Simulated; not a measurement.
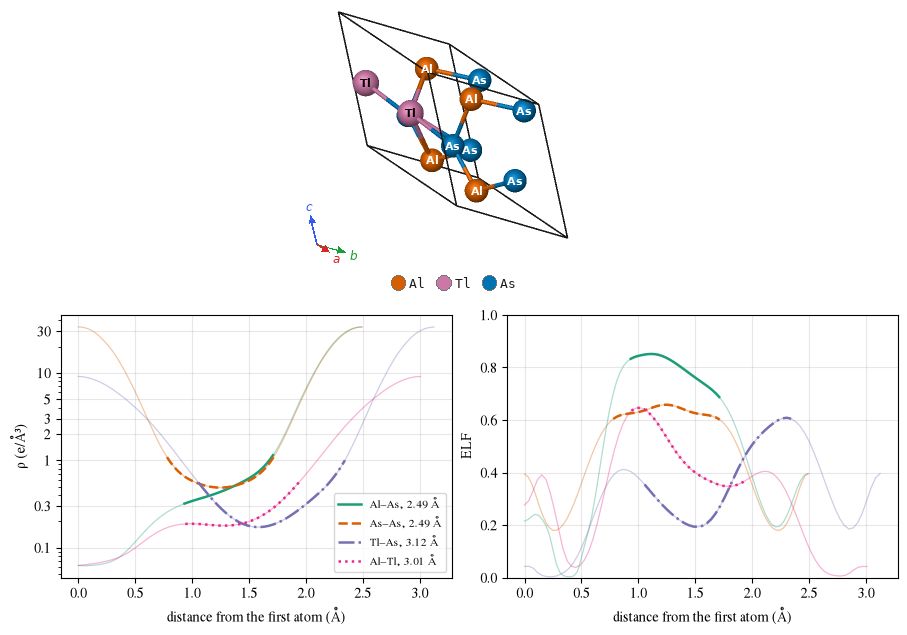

*Al$_{2}$TlAs$_{3}$. Valence electron density and electron localisation function along straight lines between neighbouring atoms. Thin, pale parts lie inside the atomic spheres. The structure is drawn too.*

Space group P1; a cell that goes back to a database of computed crystals (as listed there, or changed since), not necessarily the ambient phase; started from the Ca2ZnGa3-8 prototype, which need not be the ambient phase; changed on purpose from its base cell (shaken).

All numbers below come from an electronic-structure code, DFT, PBEsol, plane waves, PAW.

The density is the valence pseudo-density of a PAW calculation; it isn't the true density close to the nuclei.

```xyz
12
Lattice="10.5326 -5.3937 0.7800 4.9790 2.1418 0.5522 -4.4598 0.3891 4.7710" Properties=species:S:1:pos:R:3 pbc="T T T"
Al    2.3692   -0.6687    4.6138
Al    3.8961   -0.0424    0.8023
Tl   -1.3412    0.0890    2.5160
As    6.0060   -0.2592    2.1043
As    4.9016    0.0806    5.0965
As    1.7669   -0.0946    2.1474
Al    7.6410   -3.3644    4.9889
Al    9.1620   -2.7467    1.1821
Tl    3.9213   -2.6056    2.9051
As   11.2755   -2.9600    2.4779
As   10.1723   -2.6233    5.4723
As    7.0313   -2.7946    2.5253
```

Compare the contacts.

Answer. Al–As (2.49 Å): ρ is about 0.43 e/Å³ halfway; the ELF peaks at about 0.85 between the atoms.
As–As (2.49 Å): the density is about 0.49 e/Å³ at the midpoint; the ELF peaks at about 0.65 between the atoms.
Tl–As (3.12 Å): ρ at the midpoint is about 0.17 e/Å³; the ELF is about 0.20 at the midpoint.
Al–Tl (3.01 Å): ρ at the midpoint is about 0.2 e/Å³, with its minimum of 0.18 e/Å³ about 1.3 Å from Al; the ELF is about 0.40 at the midpoint.

Time and hardware: the PBEsol relaxation behind this (12 atoms in its input) took 72 s of wall time on one NVIDIA H100 GPU, with 2 threads of AMD EPYC 7R13 (Zen 3). The host was shared with other jobs. The program was a development build.
